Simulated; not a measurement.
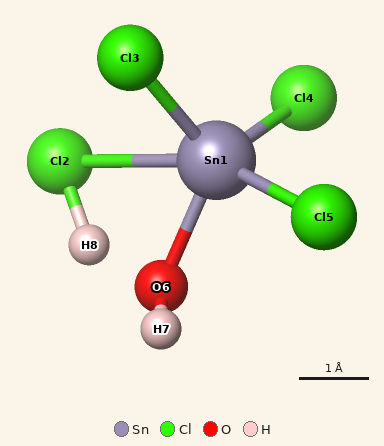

**Figure 1.** The starting structure (ball-and-stick view, seen at a tilt; atoms are numbered from 1 in the order of the input). Sticks mark near contacts. Bond lengths as drawn: Cl–H 1.42 Å, Cl–Sn 2.34 to 2.90 Å, H–O 0.98 Å and O–Sn 2.07 Å.

Molecular dynamics of SnH$_{2}$Cl$_{4}$O (part 1 of 4)

The run: molecular dynamics of SnH$_{2}$Cl$_{4}$O. Method and program: RKS PBE/def2-SVP.

It belongs to a series of runs on one base structure; here: dynamics from the highest image of the converged band. Figures and captions count atoms from 1; the log counts them from 0 in places.

The program's output:
```
Engine: dft, x86_64-unknown-linux-gnu
Functional definition: PBE
  parameter kappa = 0.804
  parameter beta = 0.06672455060314922
  exchange = pbe_x(kappa = kappa, mu = beta*pi^2/3)
  correlation = pbe_c(beta = beta)
1330 factors; their error is unknown
mean field evaluation 1: about -57959.6342 eV, gradient 5.6e1 eV
mean field evaluation 2: about -57882.6411 eV, gradient 1.7e2 eV
mean field evaluation 4: about -57964.9462 eV, gradient 1.6e1 eV
mean field evaluation 8: about -57965.6437 eV, gradient 2.7e-1 eV
mean field evaluation 16: about -57965.5851 eV, gradient 5.8e-4 eV
mean field -57965.58509186 eV, -2130.1959616412 hartree, gradient 6.5e-5 eV, S^2 0.000000; 0 other end points of the search recorded, 0 dependent functions left out
the calculation of the forces begins
reference -57965.58512829 eV, -2130.1959629800 hartree; 50, 50 occupied and 72, 72 virtual orbitals, 1330 factors
md step     0: t =     0.00 fs  T =   300.0 K  F+E_penalty+E_count = -57965.58509186 eV  E_kin = 0.232668 eV  conserved = -57965.35242386 eV  (28 SCF iters)
these checks for a lower state are left out or cut short: starts, cluster_reference, orbital_swaps, neighbouring_geometries, increment
1330 factors; their error is unknown
mean field -57965.58023696 eV, -2130.1957832269 hartree, gradient 1.4e-5 eV, S^2 0.000000; 0 other end points of the search recorded, 0 dependent functions left out
the calculation of the forces begins
reference -57965.58027333 eV, -2130.1957845635 hartree; 50, 50 occupied and 72, 72 virtual orbitals, 1330 factors
md step     1: t =     0.50 fs  T =   293.8 K  F+E_penalty+E_count = -57965.58023696 eV  E_kin = 0.227897 eV  conserved = -57965.35233983 eV  (29 SCF iters)
[... from here on the SCF iterations and repeated set-up lines of each step are left out, up to the last step ...]
md step     2: t =     1.00 fs  T =   278.1 K  F+E_penalty+E_count = -57965.56765744 eV  E_kin = 0.215674 eV  conserved = -57965.35198364 eV  (29 SCF iters)
md step     3: t =     1.50 fs  T =   259.8 K  F+E_penalty+E_count = -57965.55302846 eV  E_kin = 0.201506 eV  conserved = -57965.35152237 eV  (29 SCF iters)
md step     4: t =     2.00 fs  T =   247.8 K  F+E_penalty+E_count = -57965.54345218 eV  E_kin = 0.192206 eV  conserved = -57965.35124654 eV  (29 SCF iters)
md step     5: t =     2.50 fs  T =   247.3 K  F+E_penalty+E_count = -57965.54311552 eV  E_kin = 0.191766 eV  conserved = -57965.35134957 eV  (29 SCF iters)
md step     6: t =     3.00 fs  T =   256.2 K  F+E_penalty+E_count = -57965.55046032 eV  E_kin = 0.198708 eV  conserved = -57965.35175192 eV  (29 SCF iters)
md step     7: t =     3.50 fs  T =   267.1 K  F+E_penalty+E_count = -57965.55933941 eV  E_kin = 0.207163 eV  conserved = -57965.35217618 eV  (29 SCF iters)
md step     8: t =     4.00 fs  T =   271.7 K  F+E_penalty+E_count = -57965.56311087 eV  E_kin = 0.210729 eV  conserved = -57965.35238163 eV  (29 SCF iters)
md step     9: t =     4.50 fs  T =   265.6 K  F+E_penalty+E_count = -57965.55832438 eV  E_kin = 0.206017 eV  conserved = -57965.35230742 eV  (29 SCF iters)
md step    10: t =     5.00 fs  T =   249.9 K  F+E_penalty+E_count = -57965.54581682 eV  E_kin = 0.193775 eV  conserved = -57965.35204195 eV  (29 SCF iters)
md step    11: t =     5.50 fs  T =   229.2 K  F+E_penalty+E_count = -57965.52949857 eV  E_kin = 0.177776 eV  conserved = -57965.35172271 eV  (29 SCF iters)
md step    12: t =     6.00 fs  T =   209.9 K  F+E_penalty+E_count = -57965.51426603 eV  E_kin = 0.162802 eV  conserved = -57965.35146375 eV  (29 SCF iters)
md step    13: t =     6.50 fs  T =   197.1 K  F+E_penalty+E_count = -57965.50417087 eV  E_kin = 0.152837 eV  conserved = -57965.35133431 eV  (29 SCF iters)
md step    14: t =     7.00 fs  T =   193.3 K  F+E_penalty+E_count = -57965.50126169 eV  E_kin = 0.149900 eV  conserved = -57965.35136199 eV  (29 SCF iters)
md step    15: t =     7.50 fs  T =   198.0 K  F+E_penalty+E_count = -57965.50509929 eV  E_kin = 0.153558 eV  conserved = -57965.35154087 eV  (29 SCF iters)
md step    16: t =     8.00 fs  T =   207.6 K  F+E_penalty+E_count = -57965.51286529 eV  E_kin = 0.161037 eV  conserved = -57965.35182853 eV  (29 SCF iters)
md step    17: t =     8.50 fs  T =   216.6 K  F+E_penalty+E_count = -57965.52009252 eV  E_kin = 0.167954 eV  conserved = -57965.35213843 eV  (29 SCF iters)
md step    18: t =     9.00 fs  T =   218.9 K  F+E_penalty+E_count = -57965.52209771 eV  E_kin = 0.169756 eV  conserved = -57965.35234147 eV  (29 SCF iters)
md step    19: t =     9.50 fs  T =   211.1 K  F+E_penalty+E_count = -57965.51600982 eV  E_kin = 0.163703 eV  conserved = -57965.35230684 eV  (30 SCF iters)
md step    20: t =    10.00 fs  T =   194.3 K  F+E_penalty+E_count = -57965.50270901 eV  E_kin = 0.150718 eV  conserved = -57965.35199145 eV  (29 SCF iters)
md step    21: t =    10.50 fs  T =   175.1 K  F+E_penalty+E_count = -57965.48731192 eV  E_kin = 0.135782 eV  conserved = -57965.35153013 eV  (29 SCF iters)
md step    22: t =    11.00 fs  T =   162.2 K  F+E_penalty+E_count = -57965.47697807 eV  E_kin = 0.125771 eV  conserved = -57965.35120695 eV  (29 SCF iters)
md step    23: t =    11.50 fs  T =   161.7 K  F+E_penalty+E_count = -57965.47663538 eV  E_kin = 0.125385 eV  conserved = -57965.35125048 eV  (23 SCF iters)
md step    24: t =    12.00 fs  T =   172.8 K  F+E_penalty+E_count = -57965.48562194 eV  E_kin = 0.133992 eV  conserved = -57965.35162980 eV  (29 SCF iters)
md step    25: t =    12.50 fs  T =   188.3 K  F+E_penalty+E_count = -57965.49813605 eV  E_kin = 0.146053 eV  conserved = -57965.35208325 eV  (29 SCF iters)
md step    26: t =    13.00 fs  T =   199.5 K  F+E_penalty+E_count = -57965.50709153 eV  E_kin = 0.154745 eV  conserved = -57965.35234634 eV  (29 SCF iters)
md step    27: t =    13.50 fs  T =   200.9 K  F+E_penalty+E_count = -57965.50814405 eV  E_kin = 0.155820 eV  conserved = -57965.35232376 eV  (28 SCF iters)
md step    28: t =    14.00 fs  T =   192.4 K  F+E_penalty+E_count = -57965.50129612 eV  E_kin = 0.149210 eV  conserved = -57965.35208587 eV  (28 SCF iters)
md step    29: t =    14.50 fs  T =   178.2 K  F+E_penalty+E_count = -57965.48998035 eV  E_kin = 0.138210 eV  conserved = -57965.35177015 eV  (26 SCF iters)
md step    30: t =    15.00 fs  T =   164.4 K  F+E_penalty+E_count = -57965.47900094 eV  E_kin = 0.127503 eV  conserved = -57965.35149829 eV  (26 SCF iters)
md step    31: t =    15.50 fs  T =   156.3 K  F+E_penalty+E_count = -57965.47259131 eV  E_kin = 0.121243 eV  conserved = -57965.35134828 eV  (26 SCF iters)
md step    32: t =    16.00 fs  T =   157.0 K  F+E_penalty+E_count = -57965.47311829 eV  E_kin = 0.121764 eV  conserved = -57965.35135449 eV  (23 SCF iters)
md step    33: t =    16.50 fs  T =   166.3 K  F+E_penalty+E_count = -57965.48048341 eV  E_kin = 0.128967 eV  conserved = -57965.35151630 eV  (26 SCF iters)
md step    34: t =    17.00 fs  T =   181.0 K  F+E_penalty+E_count = -57965.49213693 eV  E_kin = 0.140340 eV  conserved = -57965.35179698 eV  (26 SCF iters)
md step    35: t =    17.50 fs  T =   195.5 K  F+E_penalty+E_count = -57965.50371134 eV  E_kin = 0.151595 eV  conserved = -57965.35211652 eV  (26 SCF iters)
md step    36: t =    18.00 fs  T =   203.7 K  F+E_penalty+E_count = -57965.51035358 eV  E_kin = 0.158003 eV  conserved = -57965.35235042 eV  (26 SCF iters)
md step    37: t =    18.50 fs  T =   201.6 K  F+E_penalty+E_count = -57965.50869772 eV  E_kin = 0.156335 eV  conserved = -57965.35236282 eV  (26 SCF iters)
md step    38: t =    19.00 fs  T =   189.3 K  F+E_penalty+E_count = -57965.49890163 eV  E_kin = 0.146812 eV  conserved = -57965.35208935 eV  (26 SCF iters)
md step    39: t =    19.50 fs  T =   172.6 K  F+E_penalty+E_count = -57965.48546655 eV  E_kin = 0.133832 eV  conserved = -57965.35163494 eV  (26 SCF iters)
md step    40: t =    20.00 fs  T =   160.2 K  F+E_penalty+E_count = -57965.47548865 eV  E_kin = 0.124220 eV  conserved = -57965.35126913 eV  (26 SCF iters)
md step    41: t =    20.50 fs  T =   159.0 K  F+E_penalty+E_count = -57965.47456527 eV  E_kin = 0.123319 eV  conserved = -57965.35124616 eV  (26 SCF iters)
md step    42: t =    21.00 fs  T =   169.5 K  F+E_penalty+E_count = -57965.48305119 eV  E_kin = 0.131469 eV  conserved = -57965.35158198 eV  (30 SCF iters)
md step    43: t =    21.50 fs  T =   185.4 K  F+E_penalty+E_count = -57965.49582468 eV  E_kin = 0.143785 eV  conserved = -57965.35203958 eV  (26 SCF iters)
md step    44: t =    22.00 fs  T =   197.8 K  F+E_penalty+E_count = -57965.50576919 eV  E_kin = 0.153429 eV  conserved = -57965.35234028 eV  (26 SCF iters)
md step    45: t =    22.50 fs  T =   200.7 K  F+E_penalty+E_count = -57965.50798501 eV  E_kin = 0.155626 eV  conserved = -57965.35235901 eV  (26 SCF iters)
md step    46: t =    23.00 fs  T =   193.0 K  F+E_penalty+E_count = -57965.50183667 eV  E_kin = 0.149691 eV  conserved = -57965.35214540 eV  (26 SCF iters)
md step    47: t =    23.50 fs  T =   178.6 K  F+E_penalty+E_count = -57965.49036119 eV  E_kin = 0.138529 eV  conserved = -57965.35183194 eV  (26 SCF iters)
md step    48: t =    24.00 fs  T =   163.4 K  F+E_penalty+E_count = -57965.47830111 eV  E_kin = 0.126755 eV  conserved = -57965.35154580 eV  (26 SCF iters)
md step    49: t =    24.50 fs  T =   153.1 K  F+E_penalty+E_count = -57965.47010008 eV  E_kin = 0.118729 eV  conserved = -57965.35137117 eV  (26 SCF iters)
md step    50: t =    25.00 fs  T =   151.1 K  F+E_penalty+E_count = -57965.46850721 eV  E_kin = 0.117159 eV  conserved = -57965.35134838 eV  (26 SCF iters)
md step    51: t =    25.50 fs  T =   157.8 K  F+E_penalty+E_count = -57965.47388158 eV  E_kin = 0.122400 eV  conserved = -57965.35148187 eV  (26 SCF iters)
md step    52: t =    26.00 fs  T =   170.7 K  F+E_penalty+E_count = -57965.48411411 eV  E_kin = 0.132373 eV  conserved = -57965.35174153 eV  (26 SCF iters)
md step    53: t =    26.50 fs  T =   184.5 K  F+E_penalty+E_count = -57965.49514688 eV  E_kin = 0.143091 eV  conserved = -57965.35205621 eV  (26 SCF iters)
md step    54: t =    27.00 fs  T =   193.2 K  F+E_penalty+E_count = -57965.50216246 eV  E_kin = 0.149852 eV  conserved = -57965.35231082 eV  (26 SCF iters)
md step    55: t =    27.50 fs  T =   192.2 K  F+E_penalty+E_count = -57965.50142844 eV  E_kin = 0.149059 eV  conserved = -57965.35236945 eV  (26 SCF iters)
md step    56: t =    28.00 fs  T =   180.8 K  F+E_penalty+E_count = -57965.49235387 eV  E_kin = 0.140205 eV  conserved = -57965.35214936 eV  (26 SCF iters)
md step    57: t =    28.50 fs  T =   163.6 K  F+E_penalty+E_count = -57965.47861363 eV  E_kin = 0.126895 eV  conserved = -57965.35171891 eV  (26 SCF iters)
md step    58: t =    29.00 fs  T =   149.1 K  F+E_penalty+E_count = -57965.46694574 eV  E_kin = 0.115625 eV  conserved = -57965.35132068 eV  (26 SCF iters)
md step    59: t =    29.50 fs  T =   144.7 K  F+E_penalty+E_count = -57965.46343855 eV  E_kin = 0.112214 eV  conserved = -57965.35122492 eV  (26 SCF iters)
md step    60: t =    30.00 fs  T =   152.2 K  F+E_penalty+E_count = -57965.46954048 eV  E_kin = 0.118040 eV  conserved = -57965.35150085 eV  (26 SCF iters)
md step    61: t =    30.50 fs  T =   166.5 K  F+E_penalty+E_count = -57965.48105185 eV  E_kin = 0.129100 eV  conserved = -57965.35195222 eV  (26 SCF iters)
md step    62: t =    31.00 fs  T =   178.8 K  F+E_penalty+E_count = -57965.49099870 eV  E_kin = 0.138704 eV  conserved = -57965.35229509 eV  (26 SCF iters)
md step    63: t =    31.50 fs  T =   182.5 K  F+E_penalty+E_count = -57965.49388621 eV  E_kin = 0.141516 eV  conserved = -57965.35237001 eV  (27 SCF iters)
md step    64: t =    32.00 fs  T =   175.4 K  F+E_penalty+E_count = -57965.48823403 eV  E_kin = 0.136036 eV  conserved = -57965.35219770 eV  (27 SCF iters)
md step    65: t =    32.50 fs  T =   160.6 K  F+E_penalty+E_count = -57965.47643946 eV  E_kin = 0.124541 eV  conserved = -57965.35189860 eV  (29 SCF iters)
md step    66: t =    33.00 fs  T =   143.6 K  F+E_penalty+E_count = -57965.46300862 eV  E_kin = 0.111406 eV  conserved = -57965.35160257 eV  (27 SCF iters)
md step    67: t =    33.50 fs  T =   130.4 K  F+E_penalty+E_count = -57965.45253267 eV  E_kin = 0.101132 eV  conserved = -57965.35140098 eV  (27 SCF iters)
md step    68: t =    34.00 fs  T =   124.9 K  F+E_penalty+E_count = -57965.44818846 eV  E_kin = 0.096847 eV  conserved = -57965.35134107 eV  (27 SCF iters)
md step    69: t =    34.50 fs  T =   128.3 K  F+E_penalty+E_count = -57965.45092913 eV  E_kin = 0.099496 eV  conserved = -57965.35143363 eV  (27 SCF iters)
md step    70: t =    35.00 fs  T =   138.8 K  F+E_penalty+E_count = -57965.45928809 eV  E_kin = 0.107630 eV  conserved = -57965.35165784 eV  (27 SCF iters)
md step    71: t =    35.50 fs  T =   151.9 K  F+E_penalty+E_count = -57965.46973987 eV  E_kin = 0.117784 eV  conserved = -57965.35195624 eV  (29 SCF iters)
md step    72: t =    36.00 fs  T =   161.7 K  F+E_penalty+E_count = -57965.47766770 eV  E_kin = 0.125438 eV  conserved = -57965.35223013 eV  (29 SCF iters)
md step    73: t =    36.50 fs  T =   163.3 K  F+E_penalty+E_count = -57965.47896732 eV  E_kin = 0.126616 eV  conserved = -57965.35235148 eV  (29 SCF iters)
md step    74: t =    37.00 fs  T =   154.5 K  F+E_penalty+E_count = -57965.47202118 eV  E_kin = 0.119803 eV  conserved = -57965.35221788 eV  (29 SCF iters)
md step    75: t =    37.50 fs  T =   138.4 K  F+E_penalty+E_count = -57965.45916350 eV  E_kin = 0.107320 eV  conserved = -57965.35184371 eV  (29 SCF iters)
md step    76: t =    38.00 fs  T =   122.3 K  F+E_penalty+E_count = -57965.44630351 eV  E_kin = 0.094888 eV  conserved = -57965.35141514 eV  (29 SCF iters)
md step    77: t =    38.50 fs  T =   114.5 K  F+E_penalty+E_count = -57965.44002344 eV  E_kin = 0.088820 eV  conserved = -57965.35120393 eV  (29 SCF iters)
md step    78: t =    39.00 fs  T =   118.9 K  F+E_penalty+E_count = -57965.44353165 eV  E_kin = 0.092175 eV  conserved = -57965.35135627 eV  (29 SCF iters)
md step    79: t =    39.50 fs  T =   132.5 K  F+E_penalty+E_count = -57965.45452272 eV  E_kin = 0.102761 eV  conserved = -57965.35176126 eV  (29 SCF iters)
md step    80: t =    40.00 fs  T =   147.8 K  F+E_penalty+E_count = -57965.46679302 eV  E_kin = 0.114640 eV  conserved = -57965.35215300 eV  (29 SCF iters)
md step    81: t =    40.50 fs  T =   157.1 K  F+E_penalty+E_count = -57965.47418128 eV  E_kin = 0.121856 eV  conserved = -57965.35232535 eV  (29 SCF iters)
md step    82: t =    41.00 fs  T =   156.7 K  F+E_penalty+E_count = -57965.47375434 eV  E_kin = 0.121514 eV  conserved = -57965.35224058 eV  (29 SCF iters)
md step    83: t =    41.50 fs  T =   147.7 K  F+E_penalty+E_count = -57965.46654070 eV  E_kin = 0.114552 eV  conserved = -57965.35198845 eV  (29 SCF iters)
md step    84: t =    42.00 fs  T =   134.8 K  F+E_penalty+E_count = -57965.45627465 eV  E_kin = 0.104580 eV  conserved = -57965.35169500 eV  (29 SCF iters)
md step    85: t =    42.50 fs  T =   123.8 K  F+E_penalty+E_count = -57965.44747181 eV  E_kin = 0.096011 eV  conserved = -57965.35146129 eV  (29 SCF iters)
md step    86: t =    43.00 fs  T =   119.2 K  F+E_penalty+E_count = -57965.44379677 eV  E_kin = 0.092449 eV  conserved = -57965.35134768 eV  (29 SCF iters)
md step    87: t =    43.50 fs  T =   123.4 K  F+E_penalty+E_count = -57965.44704672 eV  E_kin = 0.095668 eV  conserved = -57965.35137863 eV  (29 SCF iters)
md step    88: t =    44.00 fs  T =   135.6 K  F+E_penalty+E_count = -57965.45672723 eV  E_kin = 0.105178 eV  conserved = -57965.35154882 eV  (29 SCF iters)
md step    89: t =    44.50 fs  T =   152.6 K  F+E_penalty+E_count = -57965.47014771 eV  E_kin = 0.118327 eV  conserved = -57965.35182096 eV  (29 SCF iters)
md step    90: t =    45.00 fs  T =   168.8 K  F+E_penalty+E_count = -57965.48306262 eV  E_kin = 0.130945 eV  conserved = -57965.35211808 eV  (28 SCF iters)
md step    91: t =    45.50 fs  T =   178.7 K  F+E_penalty+E_count = -57965.49094697 eV  E_kin = 0.138623 eV  conserved = -57965.35232403 eV  (28 SCF iters)
md step    92: t =    46.00 fs  T =   178.6 K  F+E_penalty+E_count = -57965.49083706 eV  E_kin = 0.138523 eV  conserved = -57965.35231451 eV  (28 SCF iters)
md step    93: t =    46.50 fs  T =   169.1 K  F+E_penalty+E_count = -57965.48317539 eV  E_kin = 0.131137 eV  conserved = -57965.35203834 eV  (28 SCF iters)
md step    94: t =    47.00 fs  T =   155.8 K  F+E_penalty+E_count = -57965.47244055 eV  E_kin = 0.120836 eV  conserved = -57965.35160406 eV  (28 SCF iters)
md step    95: t =    47.50 fs  T =   147.1 K  F+E_penalty+E_count = -57965.46535862 eV  E_kin = 0.114089 eV  conserved = -57965.35126963 eV  (28 SCF iters)
md step    96: t =    48.00 fs  T =   149.2 K  F+E_penalty+E_count = -57965.46700749 eV  E_kin = 0.115739 eV  conserved = -57965.35126845 eV  (28 SCF iters)
md step    97: t =    48.50 fs  T =   162.2 K  F+E_penalty+E_count = -57965.47739582 eV  E_kin = 0.125791 eV  conserved = -57965.35160526 eV  (28 SCF iters)
md step    98: t =    49.00 fs  T =   179.7 K  F+E_penalty+E_count = -57965.49139863 eV  E_kin = 0.139348 eV  conserved = -57965.35205098 eV  (28 SCF iters)
md step    99: t =    49.50 fs  T =   193.1 K  F+E_penalty+E_count = -57965.50212487 eV  E_kin = 0.149783 eV  conserved = -57965.35234191 eV  (26 SCF iters)
md step   100: t =    50.00 fs  T =   196.7 K  F+E_penalty+E_count = -57965.50489354 eV  E_kin = 0.152533 eV  conserved = -57965.35236095 eV  (26 SCF iters)
md step   101: t =    50.50 fs  T =   189.5 K  F+E_penalty+E_count = -57965.49914200 eV  E_kin = 0.146986 eV  conserved = -57965.35215600 eV  (26 SCF iters)
md step   102: t =    51.00 fs  T =   175.3 K  F+E_penalty+E_count = -57965.48784654 eV  E_kin = 0.135994 eV  conserved = -57965.35185245 eV  (26 SCF iters)
md step   103: t =    51.50 fs  T =   160.0 K  F+E_penalty+E_count = -57965.47564677 eV  E_kin = 0.124074 eV  conserved = -57965.35157253 eV  (26 SCF iters)
md step   104: t =    52.00 fs  T =   149.0 K  F+E_penalty+E_count = -57965.46692173 eV  E_kin = 0.115524 eV  conserved = -57965.35139807 eV  (26 SCF iters)
md step   105: t =    52.50 fs  T =   145.8 K  F+E_penalty+E_count = -57965.46443500 eV  E_kin = 0.113065 eV  conserved = -57965.35136953 eV  (26 SCF iters)
md step   106: t =    53.00 fs  T =   151.0 K  F+E_penalty+E_count = -57965.46863869 eV  E_kin = 0.117145 eV  conserved = -57965.35149379 eV  (26 SCF iters)
md step   107: t =    53.50 fs  T =   162.2 K  F+E_penalty+E_count = -57965.47756158 eV  E_kin = 0.125817 eV  conserved = -57965.35174412 eV  (26 SCF iters)
md step   108: t =    54.00 fs  T =   174.4 K  F+E_penalty+E_count = -57965.48727440 eV  E_kin = 0.135221 eV  conserved = -57965.35205348 eV  (28 SCF iters)
md step   109: t =    54.50 fs  T =   181.4 K  F+E_penalty+E_count = -57965.49301630 eV  E_kin = 0.140707 eV  conserved = -57965.35230924 eV  (26 SCF iters)
md step   110: t =    55.00 fs  T =   178.7 K  F+E_penalty+E_count = -57965.49099935 eV  E_kin = 0.138624 eV  conserved = -57965.35237506 eV  (26 SCF iters)
md step   111: t =    55.50 fs  T =   165.5 K  F+E_penalty+E_count = -57965.48048415 eV  E_kin = 0.128323 eV  conserved = -57965.35216159 eV  (26 SCF iters)
md step   112: t =    56.00 fs  T =   146.1 K  F+E_penalty+E_count = -57965.46501075 eV  E_kin = 0.113283 eV  conserved = -57965.35172799 eV  (26 SCF iters)
```

Cost: the PBE/def2-SVP dynamics run behind this (8 atoms in its input) took 2.9 min of wall time on 4 threads of Intel Xeon 6975P-C (Granite Rapids), with a peak memory of 0.21 GiB. The command was `dft run input.yaml --threads 4 --pin off --max-ram 5120MiB --backend cpu --events-out ev --progress --plain --runs-dir out`. The host was shared, and the program was a development build.
